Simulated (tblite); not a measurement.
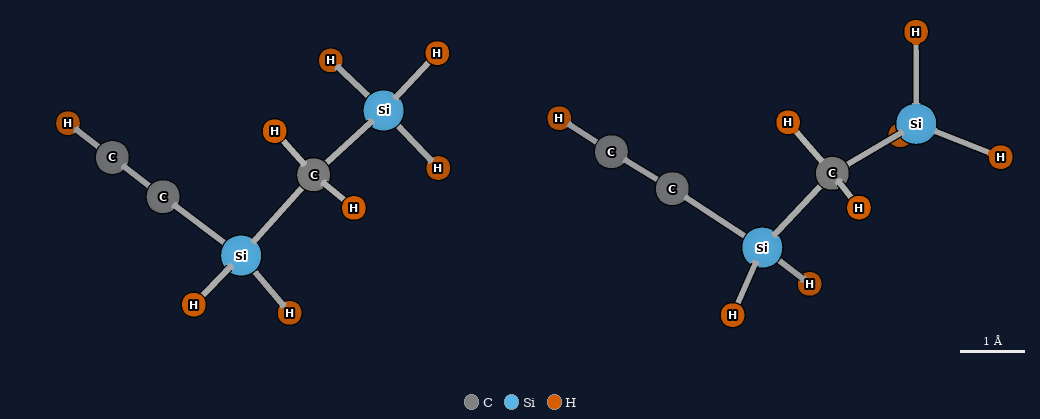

Two geometries of C$_{3}$H$_{8}$Si$_{2}$, drawn at one scale. One is the start of a relaxation, the other its converged end. Style: ball-and-stick. Shown from a free direction.

All numbers below come from GFN2-xTB geometry optimisation, gas phase in tblite 0.8.0. 

> Which geometry has the lower energy?

The left one is the relaxed one. The largest move after the best rigid fit is that of an H atom, 1.49 Å. Largest moves by element: H 1.49 Å, C 0.47 Å, Si 0.29 Å. Among the contacts that change: C–Si 1.822 → 1.851 Å, C–Si 1.874 → 1.899 Å, H–Si 1.487 → 1.468 Å, C–H 1.109 → 1.091 Å. Among the angles between lasting bonds that change: H–C–H 111.6° → 106.0°, Si–C–H 103.5° → 108.7°, Si–C–Si 111.1° → 115.7°. Among other motions, groups turn about C–Si by about 45°, C–Si by about 30°. The energy falls by 0.199 eV in 86 geometry steps.

Time and hardware: the GFN2-xTB geometry optimisation behind this (13 atoms in its input) took 0.46 s (wall time) on one thread of Intel Xeon Platinum 8488C, with a peak memory of 0.18 GiB. The host was shared, so the time is rough.
